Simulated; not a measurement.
# Calculations on CH₅NS₂W

## 1. Relaxation

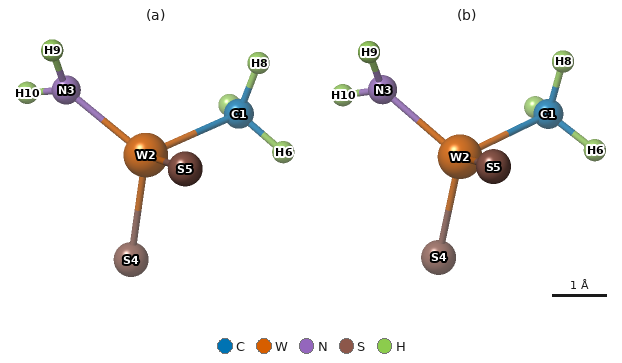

The structure of CH₅NS₂W before (left) and after (right) a relaxation, at one scale.

A ball-and-stick model, seen at a tilt.

The run was meant to prepare an end point of a later path (torsion) calculation, from a guessed geometry; whether the relaxed structure still is that end point isn't judged here.

All numbers below come from RKS PBE-D4/def2-SVP.

Input
```yaml
crystal:
  periodic: [false, false, false]
  atoms:
    - { symbol: C, position_ang: [-1.4945, -0.45218, 0.304] }
    - { symbol: W, position_ang: [0.30226, 0.457, -0.54128] }
    - { symbol: "N", position_ang: [1.86645, -0.08317, 0.47444] }
    - { symbol: S, position_ang: [0.25439, -0.22181, -2.61391] }
    - { symbol: S, position_ang: [-0.16557, 2.58567, -0.48072] }
    - { symbol: H, position_ang: [-2.37447, -0.17696, -0.30461] }
    - { symbol: H, position_ang: [-1.45643, -1.55502, 0.32171] }
    - { symbol: H, position_ang: [-1.70588, -0.11594, 1.33365] }
    - { symbol: H, position_ang: [2.29082, 0.43718, 1.25147] }
    - { symbol: H, position_ang: [2.48293, -0.87478, 0.25526] }
basis:
  gaussian: { orbitals: def2-SVP }
hamiltonian:
  xc: pbe
  dispersion: d4
relax:
  f_tol: 0.015
  max_steps: 40
output:
  orbitals: {}
```

Run as
```bash
dft run input.yaml --threads 2 --pin off --max-ram 3072MiB --backend cpu --events-out ev --progress --plain --runs-dir out
```

Q: Summarise the run.

A: The largest move after the best rigid fit is that of H8, 0.13 Å. Largest moves by element: H 0.13 Å, N 0.10 Å, S 0.09 Å, W 0.07 Å, C 0.03 Å. Among the contacts that change: C1–W2 2.184 → 2.113 Å, W2–S4 2.181 → 2.154 Å, W2–N3 1.942 → 1.936 Å, C1–H6 1.105 → 1.110 Å. Bond angles that change, for instance: S4–W2–S5 109.0° → 113.4°, C1–W2–N3 110.2° → 106.8°, W2–C1–H7 113.2° → 109.9°. After 5 geometry steps the energy has fallen by 12.1 kJ/mol. The largest force component goes from 1.2 to 0.012 eV/Å.

## 2. Relaxation

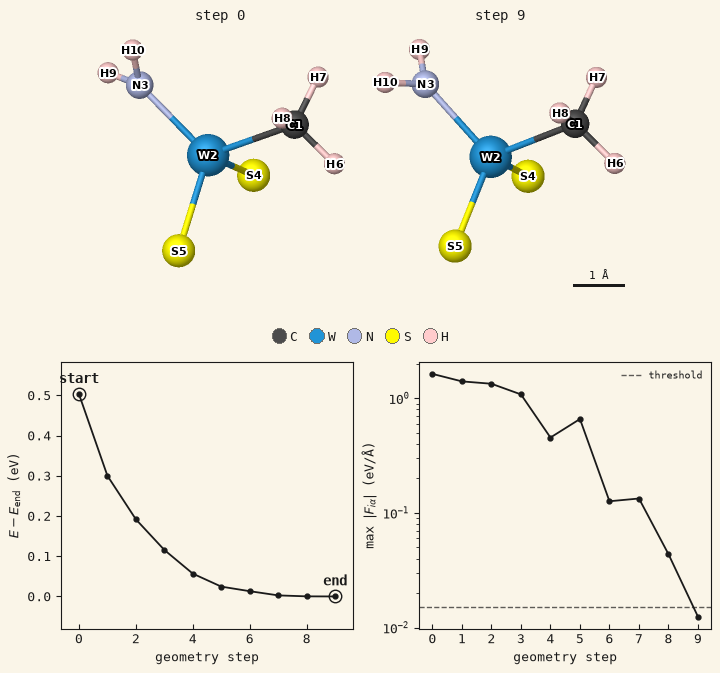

First and last geometry of a relaxation of CH5NS2W, with the history of the run. A ball-and-stick model, seen at a tilt.

The run was meant to prepare an end point of a later path (torsion) calculation, from a guessed geometry; whether the relaxed structure still is that end point isn't judged here.

The calculation used RKS PBE-D4/def2-SVP. (no spin polarisation; force threshold 0.015 eV/Å; at most 40 steps)

What do the curves and the structures tell?

It converged. Over 9 geometry steps the energy falls by 0.503 eV. The largest force component goes from 1.6 to 0.012 eV/Å. The largest move after the best rigid fit is that of H10, 0.84 Å. By element the largest moves are H 0.84 Å, S 0.18 Å, N 0.13 Å, W 0.07 Å, C 0.06 Å. Among the contacts that change: C1–W2 2.184 → 2.114 Å, W2–S4 2.181 → 2.153 Å, W2–N3 1.942 → 1.936 Å, C1–H6 1.105 → 1.110 Å. Bond angles that change, for instance: S4–W2–S5 109.0° → 113.4°, C1–W2–N3 110.2° → 106.8°, W2–C1–H7 113.2° → 109.9°. Among other motions, groups turn about W2–N3 by about 60°.

| step | E − E(0), eV | largest force component, eV/Å |
| --- | --- | --- |
| 0 | 0.0000 | 1.6312 |
| 1 | -0.2031 | 1.4033 |
| 2 | -0.3114 | 1.3381 |
| 3 | -0.3875 | 1.0804 |
| 4 | -0.4464 | 0.4545 |
| 5 | -0.4787 | 0.6590 |
| 6 | -0.4900 | 0.1264 |
| 7 | -0.5005 | 0.1336 |
| 8 | -0.5029 | 0.0437 |
| 9 | -0.5031 | 0.0124 |

## 3. Path

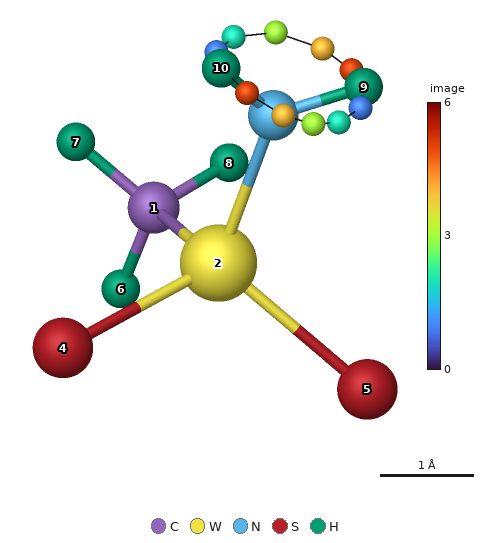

NEB run on CH$_{5}$NS$_{2}$W. Images are numbered from 0 (start) to 6 (end). The start is drawn whole; smaller spheres mark the moving atoms (H) in the later images, joined by lines and coloured by the number of the image. The picture is a ball-and-stick view, seen from a free direction.

Method: RKS PBE-D4/def2-SVP. Run with 5 movable images; climbing image; force threshold 0.05 eV/Å; iteration limit 60; starting path through a guess of the saddle point.

Question: What moves, how far, and at what cost in energy?

Answer: The motion is a rotation about the N–W bond by about 180°. No bond forms or breaks between the ends. Among the angles between lasting bonds that change up to the highest image: C–W–N 106.8° → 114.8°, S–W–S 113.4° → 108.3°. The barrier is about 45.6 kJ/mol in both directions, with image 3 at the top; the ends have the same energy. The band converged in 9 iterations. The largest component of the band force went from 34 to 0.04 eV/Å. The climbing image converged on the top of the path. Its vibrational analysis gives one imaginary mode (434i cm⁻¹), as a transition state must have.

The run took 4.3 min on 2 threads of Arm Neoverse N1, with other jobs on the host, peak memory 0.18 GiB.
